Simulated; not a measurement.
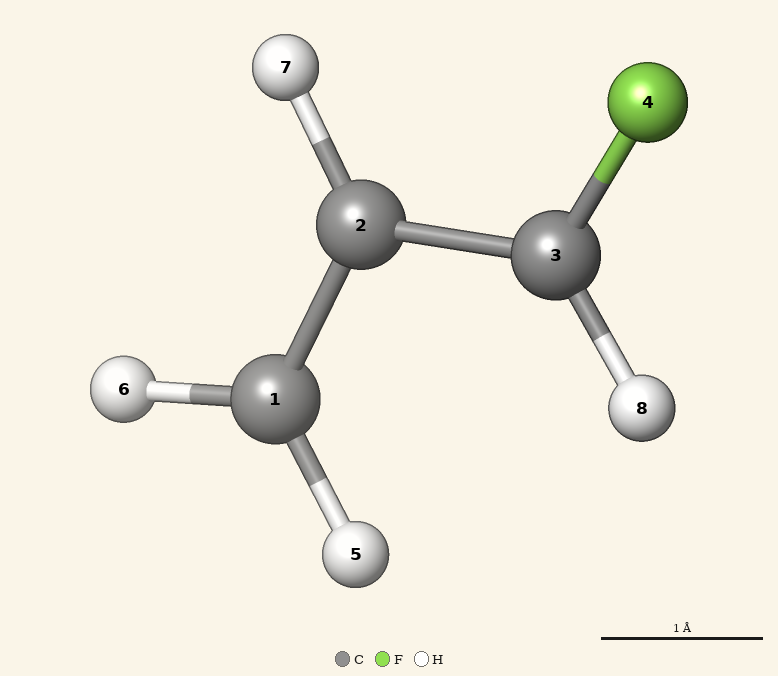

The view is orthographic, and the bar gives the scale. Charge +1, singlet. Computed geometry: PBE0-D4/def2-TZVP optimisation. No frequency run is at hand to confirm it as a minimum.

Reconstruct the coordinates (Å) as seen: x to the right, y up, z towards the viewer, origin at the mean of the atomic positions.

```xyz
8
C3H4F
C   -0.81  -0.62  -0.65
C   -0.28   0.47  -0.03
C    0.93   0.28   0.62
F    1.50   1.23   1.23
H   -0.31  -1.58  -0.63
H   -1.76  -0.55  -1.18
H   -0.75   1.45  -0.02
H    1.47  -0.67   0.66
```

Timing: the PBE0-D4/def2-TZVP run behind this (8 atoms in its input) took 21 s (wall time) on 2 threads of Arm Neoverse N1. The host was shared with other jobs. The program was a development build.
